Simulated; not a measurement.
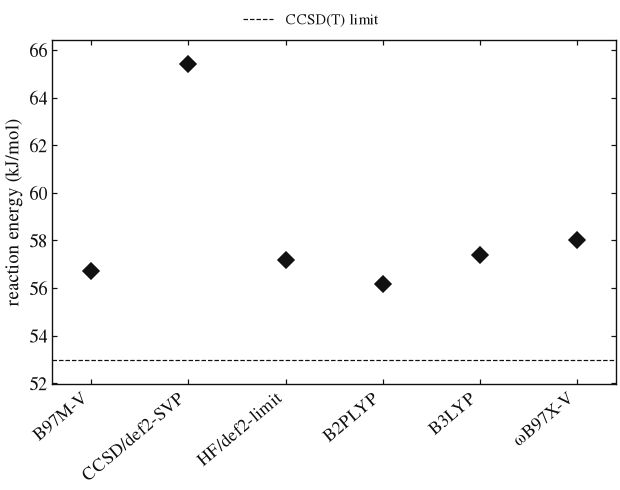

Electronic reaction energy of CH₃AlCl₂ (Cl[CH2][AlH][Cl]) + SiH₄Te ([SiH3][TeH]) → CH₅ClSiTe ([SiH3][Te]CCl) + AlH₂Cl ([AlH2][Cl]) (SMILES in brackets) at several levels (functionals in def2-TZVPP unless a basis is named), isolated molecules at PBE0-D4 triple-zeta geometries, minima by their frequencies, no zero-point or thermal terms. The line is frozen-core CCSD(T) at the basis limit (MP2 extrapolated from triple and quadruple zeta, plus CCSD(T) less MP2 in a smaller set). B2PLYP holds a correlation term that converges slowly with the basis, so part of the distance to the limit is basis error. No dispersion term is added to B2PLYP and B3LYP. The distance of CCSD/def2-SVP to the limit includes basis error. Core potentials past Kr. The limit lies 4.6 kJ/mol from CCSD(T)/def2-TZVPP, so the line itself is uncertain by a part of that.

> What do zero-point energy and temperature add?

Zero-point change 0.6 kJ/mol; at 298.15 K and 1 bar the CCSD(T) limit plus thermal terms gives an enthalpy of reaction of 54.1 and a free energy of 52.5 kJ/mol (harmonic PBE0-D4 modes, ideal gas).

> What range do the values span, the line included?

From 53.0 kJ/mol (CCSD(T) limit) to 65.4 kJ/mol (CCSD/def2-SVP).

Note: outer-core shells are correlated without core-valence functions, which makes the correlated values less sure; spin-orbit coupling is left out, and with Te it can shift these values; one conformer of each flexible molecule.
